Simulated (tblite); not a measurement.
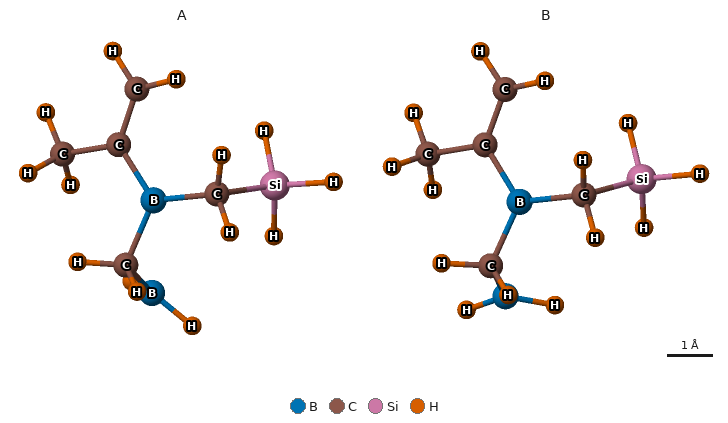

Two geometries of C5H14B2Si, drawn at one scale. One is the start of a relaxation, the other its converged end. The picture is a ball-and-stick view, seen at a tilt.

The calculation used GFN2-xTB geometry optimisation, gas phase (tblite). 

**Which of the two is the end point?**

Structure A is the relaxed one. The largest move after the best rigid fit is that of an H atom, 0.95 Å. Largest moves by element: H 0.95 Å, B 0.26 Å, Si 0.21 Å, C 0.13 Å. Near-neighbour distances that change, for instance: C–Si 1.857 → 1.911 Å, B–C 1.612 → 1.562 Å, C–H 1.119 → 1.088 Å, B–C 1.581 → 1.593 Å. Among the angles between lasting bonds that change: Si–C–H 110.9° → 106.4°, B–C–H 108.6° → 112.8°, B–C–B 110.9° → 107.2°. Among other motions, groups turn about B–C by about 35°. After 115 geometry steps the energy has fallen by 0.225 eV. The run took 0.62 s on 1 thread of AMD EPYC 9R45 96-Core Processor, with other jobs on the host.
